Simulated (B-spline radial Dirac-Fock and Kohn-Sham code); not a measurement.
Neutral Rn, N7 (4f7/2) edge at 238.0 eV. Method: the first Born approximation on oscillator strengths in a Dirac–Hartree–Slater potential with a Latter tail, continuum alone (no white lines or fine structure) (computed with a B-spline radial atomic code).

What should this plot look like? Energy-differential cross section of an inner-shell edge in electron energy loss, for the beam voltage and collection angle in the key.

The spectrum shows a delayed maximum about 150 eV above the edge: 38 b/eV just above threshold, 320 b/eV at most and 220 b/eV 300 eV higher, for 60 kV, 50 mrad. Integrated over the first 100 eV that is 12500 b. For 200 kV, 20 mrad the peak is 160 b/eV.

Here it is:

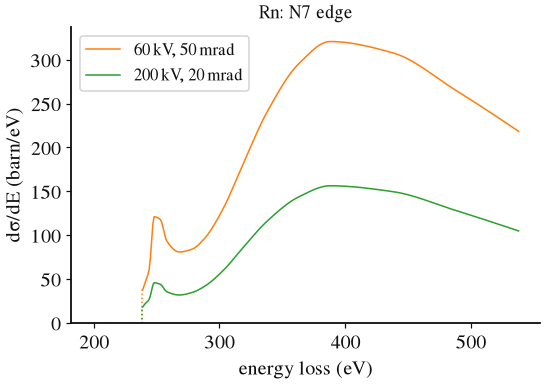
